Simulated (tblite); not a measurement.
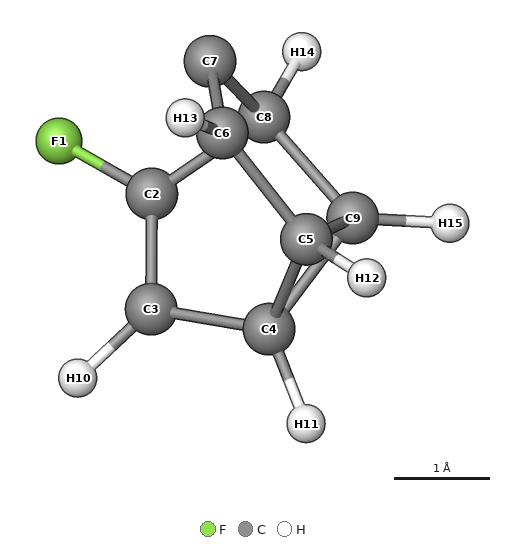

The structure (ball-and-stick view, seen at a tilt; atoms are numbered from 1 in the order of the input).

Run report: C₈H₆F, frequency calculation

The run: frequency calculation of C₈H₆F, multiplicity 2. Method and program: GFN2-xTB harmonic vibrations, gas phase (tblite 0.8.0).

It belongs to a series of runs on one base structure; here: H removed from sp2 C.

Input file
```
{"job": {"kind": "ir", "xc": "GFN2-xTB", "basis": "xTB"}, "charge": 0, "multiplicity": 2}
F     -2.129643     1.930367     0.088208
C     -1.340145     0.861689    -0.065850
C     -1.433996    -0.291000     0.598531
C     -0.356052    -1.183783     0.163236
C      1.119121    -0.739593     0.296689
C      1.425046     0.596047     0.858207
C      0.843553     1.505066     0.098771
C     -0.103916     0.944011    -0.922457
C      0.349334    -0.524356    -0.985246
H     -2.173128    -0.550062     1.332751
H     -0.517450    -2.251506     0.196847
H      1.853076    -1.526009     0.394309
H      2.068169     0.746791     1.702776
H     -0.194515     1.489531    -1.856319
H      0.586132    -0.999203    -1.922365
```

The first line tells a small driver script what to run in tblite; the rest is the geometry in Å.

Hardware: 1 CPU thread, shared host.

Launched with:
```bash
OMP_NUM_THREADS=1 python <driver script> task.json out
```

The program's output
```
mode    cm-1     km/mol
  1     162.3      0.55
  2     290.3      0.17
  3     357.3      1.23
  4     397.6      6.91
  5     520.0     11.65
  6     530.2      1.24
  7     545.8      7.52
  8     684.0     15.85
  9     700.3      2.45
 10     730.9      6.65
 11     780.8      3.57
 12     805.0     16.14
 13     819.5     19.38
 14     856.9      1.53
 15     903.3     14.63
 16     930.3      3.97
 17     952.4     18.23
 18     979.3      2.08
 19     999.2      2.70
 20    1010.0      1.14
 21    1029.2      7.89
 22    1040.8      1.91
 23    1101.0      2.07
 24    1139.9     17.77
 25    1154.9     18.77
 26    1167.4      2.12
 27    1194.9      9.19
 28    1224.4     16.92
 29    1261.5    107.88
 30    1294.8     16.26
 31    1349.3      0.40
 32    1626.6     14.36
 33    1665.5     69.60
 34    3030.5     21.75
 35    3060.9     14.39
 36    3068.5     34.84
 37    3096.2     32.35
 38    3153.0     12.80
 39    3158.8     15.77
```

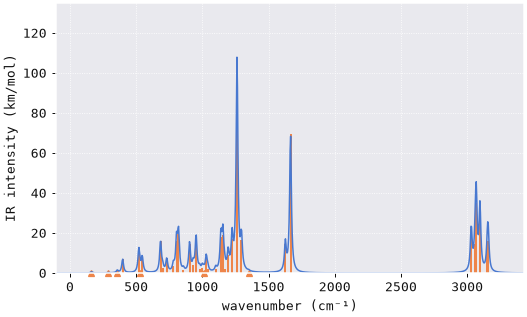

Harmonic infrared spectrum, unscaled: sticks (degenerate modes added up, dark ones marked on the axis) with a Lorentzian envelope of 16 cm⁻¹ full width, scaled to the tallest stick. 39 modes from 162 to 3159 cm⁻¹, none imaginary. The strongest line is at 1262 cm⁻¹ (108 km/mol).

Results in brief

| quantity | value |
| --- | --- |
| outcome | converged |
| total energy | −673.6573 eV |
| zero-point energy | 69.7260 kcal/mol |
| peak memory | 0.18 GiB |

The GFN2-xTB harmonic vibrations run behind this (15 atoms in its input) took 0.36 s of wall time on one thread of Arm Neoverse V2. The machine was shared with other jobs, which can slow a run.
